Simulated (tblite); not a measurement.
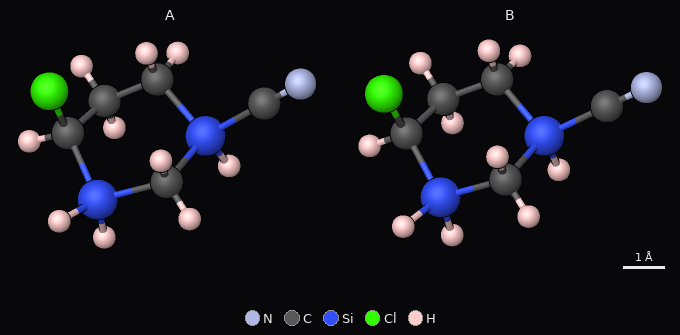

Two geometries of C$_{5}$H$_{10}$ClNSi$_{2}$, drawn at one scale. One is the start of a relaxation, the other its converged end. Style: ball-and-stick. Shown at a tilt.

All numbers below come from tblite 0.8.0, GFN2-xTB geometry optimisation, gas phase. 

Which one is relaxed?

Answer. Structure A is the relaxed one. After 66 geometry steps the energy has fallen by 0.184 eV. An H atom moves most after the best rigid fit: 0.27 Å. By element the largest moves are H 0.27 Å, N 0.19 Å, Cl 0.15 Å, C 0.11 Å, Si 0.10 Å. Among the contacts that change: C–Si 1.864 → 1.896 Å, C–C 1.549 → 1.522 Å, C–N 1.171 → 1.146 Å, C–Si 1.892 → 1.916 Å. Among the angles between lasting bonds that change: C–Si–H 106.9° → 112.2°, C–Si–H 111.0° → 106.1°, H–Si–H 106.8° → 111.4°.

Time and hardware: the GFN2-xTB geometry optimisation behind this (19 atoms in its input) took 1.3 s (wall time) on one thread of Arm Neoverse N1, with a peak memory of 0.18 GiB. The host was shared with other jobs.
